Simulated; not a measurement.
# Is the response still linear at 0.5 V/Å? Hf2NS2 MXene monolayer

The dipole of a slab grows in proportion to a weak field along its normal. Does the weak-field slope carry to a strong field?

How it was computed: unnamed code, plane waves with PAW datasets (the program's set soft_2), PBE-D3(BJ); atoms held at their relaxed places, 18 Å of vacuum, dipole correction, cell area 9.91 Å², 18×18 k-points, smearing 0.05 eV. Without field the slab has no gap over 0.05 eV.

| run | field (V/Å) | dipole (e·Å) |
| --- | --- | --- |
| run 1 | −0.10 | −0.04057 |
| run 2 | 0.00 | 0.00000 |
| run 3 | 0.10 | 0.04057 |
| run 4 | 0.50 | ? |

Q: Estimate the withheld value from the rows shown.

A least-squares line through the 3 rows shown has slope 0.405700 and intercept 0.000000; no row lies more than 0.00001 e·Å off it. A perfect conductor with that slope would be 180.95 × 0.40570 / 9.91 = 7.41 Å thick. At 0.50 it gives 0.405700 × 0.50 + 0.000000 = 0.20285 e·Å, beyond the rows fitted. Rounding and scatter of the rows alone allow about ±0.00002 e·Å there.

The run itself gives 0.20295 e·Å: a miss of +0.00010 e·Å. That is under 1 % of the induced dipole, so the response is still linear.

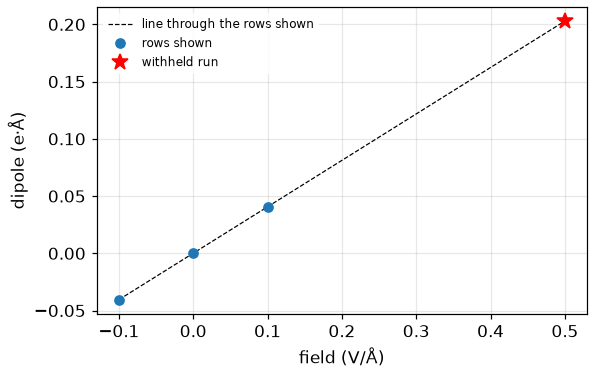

The fit and the withheld run.

Caveats: Ions are held, so this is the electronic response. Of the series that stay linear within 1 %, this collection keeps about one in seven, and it keeps all that bend. With a small gap or none the response hangs on mesh and smearing, which were not varied here. Spin-orbit coupling is left out, which changes the bands of elements this heavy.

Measured cost of this study's runs, whether or not they are used above (Hf2S2N, 5 atoms, cutoff 420 eV), all on 4 threads of Arm Neoverse V2, shared host:

| run | level | k-mesh | runs | wall time |
| --- | --- | --- | --- | --- |
| cell relaxation | PBE-D3(BJ), spin-polarised | 12×12×1 | 1 | 1.9 min |
| SCF, bands and DOS | PBE-D3(BJ) | 18×18×1 | 2 | 25 s each |
| SCF and bands | PBE-D3(BJ) | 18×18×1 | 3 | 15 to 16 s each |
| relaxation of atoms | PBE-D3(BJ) | 12×12×1 | 2 | 14 s each |
